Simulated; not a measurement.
# Ca4As2O: a trial structure relaxed, part 2 of 3

Where does Ca4As2O go from the start given, K2PdBr4 type (P4/mmm, No. 123)?

DFT PBE, scalar-relativistic, plane waves, PAW. The steps go on from the part before.

## (3) Full relaxation

Input file input.yaml:

```yaml
crystal:
  lattice:
    - [6.6457467191, 0.0, 0.0]
    - [0.0, 6.6457467191, 0.0]
    - [0.0, 0.0, 3.8650995563]
  atoms:
    - { symbol: Ca, position: [0.23323, 0.23323, 0.0] }
    - { symbol: Ca, position: [0.76677, 0.23323, 0.0] }
    - { symbol: Ca, position: [0.76677, 0.76677, 0.0] }
    - { symbol: Ca, position: [0.23323, 0.76677, 0.0] }
    - { symbol: As, position: [0.5, 0.0, 0.5] }
    - { symbol: As, position: [0.0, 0.5, 0.5] }
    - { symbol: O, position: [0.0, 0.0, 0.0] }
basis:
  ecutwfc: 420
kpoints:
  mp_grid: { grid: [6, 6, 10] }
hamiltonian:
  xc: pbe
scf:
  occupations: { method: gaussian, width: 0.1 }
output:
  forces: true
  stress: true
  eigenvalues: true
relax:
  adjacent_minimum: "off"
  f_tol: 0.01
  max_steps: 80
  cell: { stress_tol: 0.05 }
```

Command:

```sh
$ dft run input.yaml --threads 1 --pin off --max-ram 2560MiB --backend cpu --events-out ev --progress --plain --runs-dir out
```

The log of the run:

```text
Warning: RAYON_NUM_THREADS=1 ignored (pool sized by the plan → 1); use --threads N
Engine: dft, aarch64-unknown-linux-gnu
Pseudopotentials: kind: paw
Pseudopotential: Ca, paw, valence charge 10, recommended cutoff 420 eV (normal), Ca.paw
Pseudopotential: As, paw, valence charge 15, recommended cutoff 420 eV (normal), As.paw
Pseudopotential: O, paw, valence charge 6, recommended cutoff 420 eV (normal), O.paw
Functional definition: PBE
  parameter kappa = 0.804
  parameter beta = 0.06672455060314922
  exchange = pbe_x(kappa = kappa, mu = beta*pi^2/3)
  correlation = pbe_c(beta = beta)
Crystal: 7 atoms, lattice volume = 170.706 Å³
Basis set: ecut = 420 eV, 3293 PW (Γ), exchange–correlation on 90×90×54 points (8 copies of the dense FFT grid, shifted against one another)
Bands: 46, of which v1, the nominal top of the filled ones, is band 38 counted from 1 (37 counted from 0)
Symmetry: 16 space group operations
Space group: P4/mmm (ITA 123), of the structure as read, at distance tolerance 5.5e-5 Å
k-points: 60 of 360
Non-local potential: Ca, projectors of the file, l = 0: 3, l = 1: 2, l = 2: 2
Non-local potential: As, projectors of the file, l = 0: 2, l = 1: 2, l = 2: 3, l = 3: 1
Non-local potential: O, projectors of the file, l = 0: 2, l = 1: 2, l = 2: 1
PAW form: soft (Blöchl's): semilocal exchange-correlation on the pseudo side does not see the compensation charge
PAW one-centre angular grid: Ca, 110 points (default); XC on 64 Gauss nodes
PAW one-centre angular grid: As, 590 points (default); XC on 64 Gauss nodes
PAW one-centre angular grid: O, 110 points (default); XC on 64 Gauss nodes
Initial density: superposition of atomic densities (neutral atoms: chi_scale 0, normalization atom), corrected by the library's trained network
Initial wavefunctions: pseudopotential atomic-orbital guess
Functional: x = pbe(κ = 0.804, μ = 0.2195149727645171), c = pbe(β = 0.06672455060314922)
SCF iter   1: F=—  HF=-17555.059041 eV  |F-HF|=—  |Δ(HF+E_count)|=         —  Δρ=3.27e-3  dr2=7.18e-2  ethr=1.77e-3  ⟨swp⟩=10.4  Hψ=12564  notcnv=0
preconditioner: auto → LDOS  [insulator: Δε(μ)=0.101 eV  Ē_g=6.244 eV  σ=0.100 eV  W_gap=0.52  n_scr=38 (ndim 8)  ℏωp=13.3 eV  f_vac=0.018  D(μ)=0.90/eV (n_scr^D=4)  ε∞_Penn≈5.6  β→1.0]
SCF iter   2: F=—  HF=-17555.054554 eV  |F-HF|=—  |Δ(HF+E_count)|=   4.49e-3  Δρ=4.74e-3  dr2=4.98e-2  ethr=9.44e-5  ⟨swp⟩=2.0  Hψ=4670  notcnv=0  defer=106
SCF iter   3: F=—  HF=-17555.052714 eV  |F-HF|=—  |Δ(HF+E_count)|=   1.84e-3  Δρ=4.56e-3  dr2=3.87e-2  ethr=6.55e-5  ⟨swp⟩=2.0  Hψ=3941  notcnv=0  defer=106
SCF iter   4: F=—  HF=-17555.046325 eV  |F-HF|=—  |Δ(HF+E_count)|=   6.39e-3  Δρ=1.63e-3  dr2=6.40e-3  ethr=5.09e-5  ⟨swp⟩=2.0  Hψ=3666  notcnv=0  defer=15
SCF iter   5: F=—  HF=-17555.045242 eV  |F-HF|=—  |Δ(HF+E_count)|=   1.08e-3  Δρ=4.53e-4  dr2=4.36e-4  ethr=8.43e-6  ⟨swp⟩=2.0  Hψ=3225  notcnv=0  defer=15
SCF iter   6: F=—  HF=-17555.045219 eV  |F-HF|=—  |Δ(HF+E_count)|=   2.25e-5  Δρ=5.46e-5  dr2=7.26e-6  ethr=5.74e-7  ⟨swp⟩=2.0  Hψ=3294  notcnv=0  defer=15
SCF iter   7: F=—  HF=-17555.045286 eV  |F-HF|=—  |Δ(HF+E_count)|=   6.64e-5  Δρ=7.87e-6  dr2=1.29e-7  ethr=9.56e-9  ⟨swp⟩=2.0  Hψ=3718  notcnv=0  defer=15
SCF iter   8: F=-17555.045286 eV  HF=-17555.045286 eV  |F-HF|=8.64e-9  |Δ(HF+E_count)|=   2.01e-7  Δρ=2.71e-6  dr2=1.68e-8  ethr=1.32e-10  ⟨swp⟩=11.0  Hψ=12168  notcnv=0
SCF 1 converged in 8 iterations: F = -17555.045286 eV  dr2 = 1.68e-8
relax step   1: F+E_penalty+E_count = -17555.04528584 eV  Δ(F+E_penalty+E_count) = +0.000e0 eV  max|allowed force component| = 1.392e-1 eV/Å  Δτ_max = 0.0000 Å  P = +2.840 GPa  Ω = 170.706 Å³  (8 SCF iters, dr2 threshold 1.00e-7 eV, accepted)
Crystal: 7 atoms, lattice volume = 186.840 Å³
Basis set: ecut = 420 eV, 3705 PW (Γ), exchange–correlation on 90×90×54 points (8 copies of the dense FFT grid, shifted against one another)
Initial density: handed on by an earlier stage of this run
Initial wavefunctions: those handed on with the density
iter 1 solved again at ethr=5.60e-4 eV; its pass at ethr=3.10e-3 eV (dr2=4.26e-1 eV) is discarded
SCF iter   1: F=—  HF=-17555.164681 eV  |F-HF|=—  |Δ(HF+E_count)|=         —  Δρ=1.25e-2  dr2=4.22e-1  ethr=5.60e-4  ⟨swp⟩=1.1  Hψ=16859  notcnv=0
preconditioner: auto → LDOS  [metal: Δε(μ)=0.083 eV  Ē_g=6.297 eV  σ=0.100 eV  W_gap=0.43  n_scr=38 (ndim 8)  ℏωp=12.7 eV  f_vac=0.103  D(μ)=0.88/eV (n_scr^D=4)  β→1.0]
SCF iter   2: F=—  HF=-17555.600253 eV  |F-HF|=—  |Δ(HF+E_count)|=   4.36e-1  Δρ=3.11e-2  dr2=2.44e0  ethr=5.55e-4  ⟨swp⟩=4.1  Hψ=6520  notcnv=0  defer=29  recentre
SCF iter   3: F=—  HF=-17555.107554 eV  |F-HF|=—  |Δ(HF+E_count)|=   4.93e-1  Δρ=7.41e-3  dr2=1.15e-1  ethr=5.55e-4  ⟨swp⟩=3.5  Hψ=5976  notcnv=0  defer=121
SCF iter   4: F=—  HF=-17555.092153 eV  |F-HF|=—  |Δ(HF+E_count)|=   1.54e-2  Δρ=1.46e-3  dr2=6.13e-3  ethr=1.51e-4  ⟨swp⟩=2.0  Hψ=4158  notcnv=0  defer=117
SCF iter   5: F=—  HF=-17555.095164 eV  |F-HF|=—  |Δ(HF+E_count)|=   3.01e-3  Δρ=6.33e-4  dr2=2.16e-3  ethr=8.06e-6  ⟨swp⟩=2.0  Hψ=3534  notcnv=0  defer=117
SCF iter   6: F=—  HF=-17555.094829 eV  |F-HF|=—  |Δ(HF+E_count)|=   3.35e-4  Δρ=2.00e-4  dr2=1.76e-4  ethr=2.84e-6  ⟨swp⟩=2.0  Hψ=4676  notcnv=0  defer=117
SCF iter   7: F=—  HF=-17555.094940 eV  |F-HF|=—  |Δ(HF+E_count)|=   1.11e-4  Δρ=6.58e-5  dr2=1.02e-5  ethr=2.32e-7  ⟨swp⟩=2.0  Hψ=4746  notcnv=0  defer=117
SCF iter   8: F=—  HF=-17555.094947 eV  |F-HF|=—  |Δ(HF+E_count)|=   6.77e-6  Δρ=2.22e-5  dr2=1.54e-6  ethr=1.34e-8  ⟨swp⟩=2.0  Hψ=4713  notcnv=0  defer=117
SCF iter   9: F=-17555.094948 eV  HF=-17555.094948 eV  |F-HF|=2.02e-8  |Δ(HF+E_count)|=   1.16e-6  Δρ=3.99e-6  dr2=3.84e-8  ethr=9.21e-10  ⟨swp⟩=11.7  Hψ=14389  notcnv=0
the search or the solves at the SCF's close seem to have found levels that the self-consistency loop had missed (the run counts 1). By its estimate they hold under 1e-12 electrons; where the run keeps them, the occupations were computed again with them
SCF 2 converged in 9 iterations: F = -17555.094948 eV  dr2 = 3.84e-8
relax step   2: F+E_penalty+E_count = -17555.09494815 eV  Δ(F+E_penalty+E_count) = -4.966e-2 eV  max|allowed force component| = 5.035e-1 eV/Å  Δτ_max = 0.1106 Å  P = -0.036 GPa  Ω = 186.840 Å³  energy of the carried Pulay correction = -7.395e-3 eV  (9 SCF iters, dr2 threshold 7.00e-7 eV, accepted)
Crystal: 7 atoms, lattice volume = 181.243 Å³
Basis set: ecut = 420 eV, 3569 PW (Γ), exchange–correlation on 90×90×54 points (8 copies of the dense FFT grid, shifted against one another)
iter 1 solved again at ethr=1.03e-4 eV; its pass at ethr=3.10e-3 eV (dr2=7.80e-2 eV) is discarded
SCF iter   1: F=—  HF=-17555.201063 eV  |F-HF|=—  |Δ(HF+E_count)|=         —  Δρ=5.90e-3  dr2=7.98e-2  ethr=1.03e-4  ⟨swp⟩=1.1  Hψ=14357  notcnv=0
preconditioner: auto → LDOS  [insulator: Δε(μ)=0.111 eV  Ē_g=6.057 eV  σ=0.100 eV  W_gap=0.51  n_scr=38 (ndim 8)  ℏωp=12.9 eV  f_vac=0.055  D(μ)=1.21/eV (n_scr^D=4)  ε∞_Penn≈5.6  β→1.0]
SCF iter   2: F=—  HF=-17555.277734 eV  |F-HF|=—  |Δ(HF+E_count)|=   7.67e-2  Δρ=1.34e-2  dr2=3.99e-1  ethr=1.03e-4  ⟨swp⟩=3.1  Hψ=5452  notcnv=0  defer=2  recentre
SCF iter   3: F=—  HF=-17555.186753 eV  |F-HF|=—  |Δ(HF+E_count)|=   9.10e-2  Δρ=2.84e-3  dr2=1.45e-2  ethr=1.03e-4  ⟨swp⟩=3.0  Hψ=5262  notcnv=0  defer=112
SCF iter   4: F=—  HF=-17555.184544 eV  |F-HF|=—  |Δ(HF+E_count)|=   2.21e-3  Δρ=5.60e-4  dr2=7.16e-4  ethr=1.90e-5  ⟨swp⟩=2.0  Hψ=3360  notcnv=0  defer=111
SCF iter   5: F=—  HF=-17555.184640 eV  |F-HF|=—  |Δ(HF+E_count)|=   9.53e-5  Δρ=1.29e-4  dr2=6.32e-5  ethr=9.42e-7  ⟨swp⟩=2.0  Hψ=3172  notcnv=0  defer=111
SCF iter   6: F=—  HF=-17555.184655 eV  |F-HF|=—  |Δ(HF+E_count)|=   1.56e-5  Δρ=3.94e-5  dr2=7.46e-6  ethr=8.32e-8  ⟨swp⟩=2.0  Hψ=4180  notcnv=0  defer=103
SCF iter   7: F=—  HF=-17555.184657 eV  |F-HF|=—  |Δ(HF+E_count)|=   1.24e-6  Δρ=1.54e-5  dr2=7.04e-7  ethr=9.82e-9  ⟨swp⟩=2.0  Hψ=4684  notcnv=0  defer=103
SCF iter   8: F=-17555.184657 eV  HF=-17555.184657 eV  |F-HF|=6.28e-8  |Δ(HF+E_count)|=   4.99e-8  Δρ=4.30e-6  dr2=3.81e-8  ethr=9.21e-10  ⟨swp⟩=10.4  Hψ=13100  notcnv=0
SCF 3 converged in 8 iterations: F = -17555.184657 eV  dr2 = 3.81e-8
relax step   3: F+E_penalty+E_count = -17555.18465668 eV  Δ(F+E_penalty+E_count) = -8.971e-2 eV  max|allowed force component| = 1.453e-1 eV/Å  Δτ_max = 0.0518 Å  P = +0.538 GPa  Ω = 181.243 Å³  energy of the carried Pulay correction = -4.906e-3 eV  (8 SCF iters, dr2 threshold 7.00e-7 eV, accepted)
[... 9 lines left out ...]
relax step   4: F+E_penalty+E_count = -17555.18867609 eV  Δ(F+E_penalty+E_count) = -4.019e-3 eV  max|allowed force component| = 7.784e-2 eV/Å  Δτ_max = 0.0059 Å  P = +0.379 GPa  Ω = 181.340 Å³  energy of the carried Pulay correction = -4.950e-3 eV  (5 SCF iters, dr2 threshold 7.00e-7 eV, accepted)
[... 11 lines left out ...]
relax step   5: F+E_penalty+E_count = -17555.19092772 eV  Δ(F+E_penalty+E_count) = -2.252e-3 eV  max|allowed force component| = 2.598e-3 eV/Å  Δτ_max = 0.0044 Å  P = -0.027 GPa  Ω = 182.376 Å³  energy of the carried Pulay correction = -5.417e-3 eV  (6 SCF iters, dr2 threshold 7.00e-7 eV, accepted)
[... 9 lines left out ...]
relax step   6: F+E_penalty+E_count = -17555.19096435 eV  Δ(F+E_penalty+E_count) = -3.663e-5 eV  max|allowed force component| = 6.727e-4 eV/Å  Δτ_max = 0.0006 Å  P = -0.029 GPa  Ω = 182.403 Å³  energy of the carried Pulay correction = -5.429e-3 eV  (5 SCF iters, dr2 threshold 3.31e-8 eV, accepted)
[... 11 lines left out ...]
relax step   7: F+E_penalty+E_count = -17555.19108340 eV  Δ(F+E_penalty+E_count) = -1.191e-4 eV  max|allowed force component| = 8.563e-4 eV/Å  Δτ_max = 0.0001 Å  P = -0.005 GPa  Ω = 182.275 Å³  energy of the carried Pulay correction = -5.371e-3 eV  (6 SCF iters, dr2 threshold 2.14e-8 eV, accepted)
[... 13 lines left out ...]
relax step   8: F+E_penalty+E_count = -17555.19918948 eV  Δ(F+E_penalty+E_count) = -8.106e-3 eV  max|allowed force component| = 1.006e-3 eV/Å  Δτ_max = 0.0000 Å  P = +0.064 GPa  Ω = 182.275 Å³  stress off target by 8.17e-2 GPa  SCF on the basis re-selected at this cell (its energy is not comparable with the rows above)  (8 SCF iters)
[... 11 lines left out ...]
relax step   9: F+E_penalty+E_count = -17555.19913905 eV  Δ(F+E_penalty+E_count) = +5.043e-5 eV  max|allowed force component| = 8.979e-5 eV/Å  Δτ_max = 0.0006 Å  P = +0.005 GPa  Ω = 182.528 Å³  energy of the carried Pulay correction = -1.141e-4 eV  (6 SCF iters, dr2 threshold 1.67e-8 eV, accepted)
iter 1 solved again at ethr=2.79e-7 eV; its pass at ethr=3.10e-3 eV (dr2=2.12e-4 eV) is discarded
SCF iter   1: F=—  HF=-17555.199394 eV  |F-HF|=—  |Δ(HF+E_count)|=         —  Δρ=1.51e-5  dr2=2.22e-8  ethr=2.79e-7  ⟨swp⟩=3.0  Hψ=18871  notcnv=0
eigensolver tolerance schedule: the retry pair's looser diagonalisation over-reported the residual by 9552.90 of it (diagonalisation noise at 6.07 of the residual, at the tolerance the schedule requests for it); recorded, not acted on — ethr = c·dr2/N_el stays at c = 1.0e-1
preconditioner: auto → LDOS  [metal: Δε(μ)=0.106 eV  Ē_g=6.084 eV  σ=0.100 eV  W_gap=0.49  n_scr=38 (ndim 8)  ℏωp=12.9 eV  f_vac=0.066  D(μ)=1.21/eV (n_scr^D=4)  β→1.0]
SCF iter   2: F=—  HF=-17555.199274 eV  |F-HF|=—  |Δ(HF+E_count)|=   1.20e-4  Δρ=6.70e-6  dr2=8.30e-8  ethr=2.92e-11  ⟨swp⟩=3.2  Hψ=6736  notcnv=0
SCF iter   3: F=—  HF=-17555.199273 eV  |F-HF|=—  |Δ(HF+E_count)|=   7.89e-9  Δρ=4.71e-6  dr2=4.28e-8  ethr=2.92e-11  ⟨swp⟩=3.0  Hψ=4368  notcnv=0
SCF iter   4: F=—  HF=-17555.199273 eV  |F-HF|=—  |Δ(HF+E_count)|=   7.03e-9  Δρ=1.77e-6  dr2=6.25e-9  ethr=2.92e-11  ⟨swp⟩=2.0  Hψ=3330  notcnv=0
SCF iter   5: F=—  HF=-17555.199273 eV  |F-HF|=—  |Δ(HF+E_count)|=   1.15e-9  Δρ=4.54e-7  dr2=3.91e-10  ethr=8.22e-12  ⟨swp⟩=2.0  Hψ=3398  notcnv=0
SCF iter   6: F=-17555.199273 eV  HF=-17555.199273 eV  |F-HF|=1.09e-11  |Δ(HF+E_count)|=  1.09e-11  Δρ=6.55e-8  dr2=9.38e-12  ethr=1.00e-12  ⟨swp⟩=5.3  Hψ=10784  notcnv=0
SCF 10 converged in 6 iterations: F = -17555.199273 eV  dr2 = 9.38e-12
relax step  10: F+E_penalty+E_count = -17555.19927349 eV  Δ(F+E_penalty+E_count) = -1.344e-4 eV  max|allowed force component| = 9.002e-5 eV/Å  Δτ_max = 0.0000 Å  P = +0.005 GPa  Ω = 182.528 Å³  stress off target by 6.75e-3 GPa  SCF on the basis re-selected at this cell (its energy is not comparable with the rows above)  (6 SCF iters)
basis re-selected at this cell: Δ(F+E_penalty+E_count) = -1.344e-4 eV, ΔP = +0.000 GPa vs the last step (what re-selecting the basis moved, of the pressure what is left beyond the Pulay correction that the steps carried, after the strain that the cell walked since its last selection, with what the two solves' SCF thresholds leave and, on support functions, any second-order correction that the steps lacked; it is no measure of the basis error at this ecutwfc). This SCF's stress stands 6.75e-3 GPa from its target on what of the cell is left free (relax.cell.stress_tol is 5.00e-2 GPa) and its largest allowed force component is 9.00e-5 eV/Å (relax.f_tol is 1.00e-2 eV/Å): within both
SCF converged after 6 iterations
Free energy (F): -17555.199273 eV
Harris-Foulkes:  -17555.199273 eV  (|F-HF|=1.09e-11)
Internal energy: -17555.193204 eV  (E = F + TS)
E sigma→0 (E₀):  -17555.196239 eV
Entropy (-TS):   -0.006070 eV (-0.867 meV/atom)
Fermi energy:    7.072073 eV
--- Per-component energies (eV) ---
  E_band       = -1115.281228
  E_kinetic    = 1497.853019
  E_local      = -7989.568296  (includes V_loc(G=0)·N_el)
  E_nonlocal   = -1038.449618
  E_hartree    = 3593.727371
  E_xc         = -784.282717
  E_vxc        = -941.610777  (∫ρ·V_xc dr)
  E_paw        = -7262.475818  (= ΣΔE_a)
  E_vpaw       = 169.037187  (= ΣTr[D̂ρ^β])
  E_aug_tail   = 0.002421  (compensation charges beyond the density's cutoff)
  E_ewald      = -5571.999566
  E_smearing   = -0.006070  (= −TS)
  E_closure    = 0.000000  (closes the sum)
  Σ components = -17555.199273   (vs F -17555.199273, Δ=0.00e0)
--- Forces (eV/Å), atoms counted from 1 ---
  atom   1  Ca     0.00009002     0.00009002     0.00000000
  atom   2  Ca    -0.00009002     0.00009002     0.00000000
  atom   3  Ca    -0.00009002    -0.00009002     0.00000000
  atom   4  Ca     0.00009002    -0.00009002     0.00000000
  atom   5  As     0.00000000     0.00000000     0.00000000
  atom   6  As     0.00000000     0.00000000     0.00000000
  atom   7  O      0.00000000     0.00000000     0.00000000
  max |Σ_I F_I| component: 3.79e-19 eV/Å
--- Stress (GPa, compression-positive) ---
        0.006753       0.000000       0.000000
        0.000000       0.006753       0.000000
        0.000000       0.000000       0.002671
  P = ⅓ Tr σ = 0.0054 GPa (0.054 kbar)
--- Band table (eV; the first three rows and the last of 60) ---
  k-point 0: bands = ["-33.8112", "-33.7680", "-33.7680", "-33.7284", "-27.2369", "-27.2369", "-27.2350", "-27.2350", "-27.2194", "-27.2192", "-27.2038", "-27.2038", "-27.1947", "-27.1947", "-15.4232", "-15.0418", "-15.0193", "-15.0193", "-14.7852", "-14.7408", "-14.7408", "-14.7038", "-14.6890", "-14.6890", "-14.6526", "-14.6255", "-9.9099", "-2.9859", "-2.4873", "3.1959", "3.1959", "4.4249", "4.6026", "4.6026", "5.9622", "5.9622", "6.4190", "6.5817", "7.6110", "8.1069", "8.7059", "8.9392", "9.7196", "9.8104", "9.8104", "10.3543"]
  k-point 1: bands = ["-33.8106", "-33.7675", "-33.7675", "-33.7279", "-27.2369", "-27.2369", "-27.2349", "-27.2349", "-27.2194", "-27.2193", "-27.2038", "-27.2038", "-27.1946", "-27.1945", "-15.4218", "-15.0393", "-15.0180", "-15.0180", "-14.7955", "-14.7496", "-14.7496", "-14.7115", "-14.6881", "-14.6881", "-14.6520", "-14.6249", "-9.9069", "-2.9227", "-2.4701", "3.2312", "3.2312", "4.3333", "4.6682", "4.6682", "5.9115", "5.9115", "6.3438", "6.4526", "6.7569", "8.5476", "8.7584", "9.0949", "9.8291", "9.8291", "10.3661", "10.4152"]
  k-point 2: bands = ["-33.8091", "-33.7661", "-33.7661", "-33.7265", "-27.2371", "-27.2371", "-27.2346", "-27.2346", "-27.2194", "-27.2193", "-27.2040", "-27.2040", "-27.1943", "-27.1943", "-15.4180", "-15.0325", "-15.0145", "-15.0145", "-14.8224", "-14.7724", "-14.7724", "-14.7314", "-14.6858", "-14.6858", "-14.6505", "-14.6233", "-9.8993", "-2.7472", "-2.4238", "3.3171", "3.3171", "4.1136", "4.8668", "4.8668", "5.4728", "5.7832", "5.7832", "5.8094", "6.7866", "8.8795", "9.1141", "9.5454", "9.7980", "9.7980", "10.3955", "10.5802"]
  k-point 59: bands = ["-33.7962", "-33.7627", "-33.7627", "-33.7318", "-27.2375", "-27.2372", "-27.2339", "-27.2339", "-27.2194", "-27.2194", "-27.2045", "-27.2040", "-27.1936", "-27.1936", "-15.3531", "-14.9584", "-14.9584", "-14.9314", "-14.8664", "-14.8354", "-14.8354", "-14.8017", "-14.7418", "-14.7418", "-14.7146", "-14.6828", "-9.8646", "-2.2351", "-2.2351", "3.4397", "3.4672", "3.4672", "4.1980", "4.1980", "5.0794", "5.5081", "5.9630", "6.0982", "7.6886", "9.4045", "9.5955", "9.5955", "9.8773", "9.9553", "10.3027", "10.3027"]
--- Relaxed structure (8 steps of the walk, 8 accepted, 2 SCFs on fresh bases) ---
  F+E_penalty+E_count = -17555.19927349 eV   max|allowed force component| = 9.002e-5 eV/Å   (the final SCF, on the basis selected at the relaxed cell)
  cell:  # Å, volume = 182.5282 Å³
    - [6.874660863798684, -1.586259447514959e-34, 0.0]
    - [-1.586259447514959e-34, 6.874660863798684, 0.0]
    - [0.0, 0.0, 3.8621337184121973]
  atoms:
    - { symbol: Ca, position: [0.22792989396311744, 0.22792989396311747, 0.0] }
    - { symbol: Ca, position: [0.7720701060368826, 0.22792989396311747, 0.0] }
    - { symbol: Ca, position: [0.7720701060368826, 0.7720701060368826, 0.0] }
    - { symbol: Ca, position: [0.22792989396311747, 0.7720701060368826, 0.0] }
    - { symbol: As, position: [0.5, -1.59355033865148e-19, 0.49999999999999994] }
    - { symbol: As, position: [-4.2970507303673364e-19, 0.5, 0.49999999999999994] }
    - { symbol: O, position: [-4.297050730367336e-19, -1.59355033865148e-19, 0.0] }
```

It took 11 min on 1 thread of Arm Neoverse N1, shared host; peak memory 0.64 GiB.

Relaxation path:

| step | E - E(step 1) (eV/cell) | largest force component (eV/Å) | pressure (GPa) | volume (Å³) |
| --- | --- | --- | --- | --- |
| 1 | 0.0000 | 0.1392 | 2.84 | 170.71 |
| 2 | -0.0497 | 0.5035 | -0.04 | 186.84 |
| 3 | -0.1394 | 0.1453 | 0.54 | 181.24 |
| 4 | -0.1434 | 0.0778 | 0.38 | 181.34 |
| 5 | -0.1456 | 0.0026 | -0.03 | 182.38 |
| 6 | -0.1457 | 0.0007 | -0.03 | 182.40 |
| 7 | -0.1458 | 0.0009 | -0.01 | 182.28 |
| 8 | -0.1539 | 0.0010 | 0.06 | 182.28 |
| 9 | -0.1539 | 0.0001 | 0.01 | 182.53 |
| 10 | -0.1540 | 0.0001 | 0.01 | 182.53 |

Step 1 is the start. Steps 8, 10 each repeat the geometry before them on a plane-wave basis chosen anew, so the energy can jump there without any move.

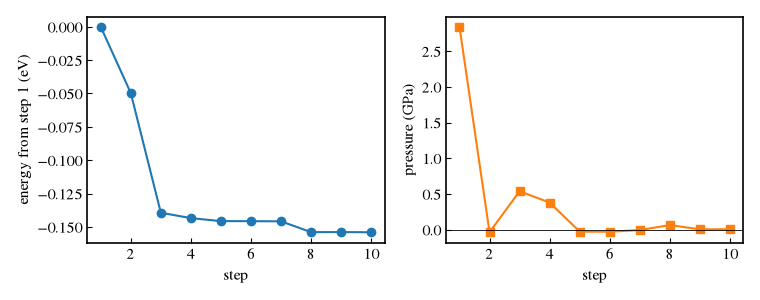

Energy and pressure along the relaxation.

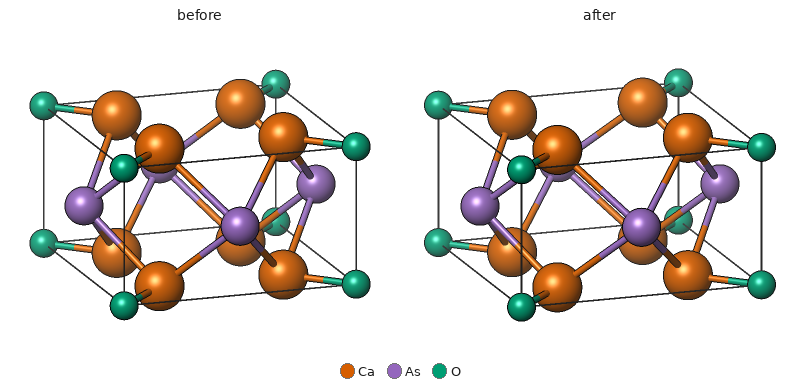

Before and after, at one scale.

|  | before | after | change |
| --- | --- | --- | --- |
| a (Å) | 6.646 | 6.875 | +3.4 % |
| b (Å) | 6.646 | 6.875 | +3.4 % |
| c (Å) | 3.865 | 3.862 | -0.1 % |
| volume (Å³/atom) | 24.39 | 26.08 | +6.9 % |
| shortest distance (Å) | 2.192 | 2.216 | +1.1 % |
| space group (0.01 Å) | P4/mmm | P4/mmm | same |

Forces and stress were held to the start's 16 operations: a distortion of lower symmetry was not tested.

(Part 2 of 3 ends here.)
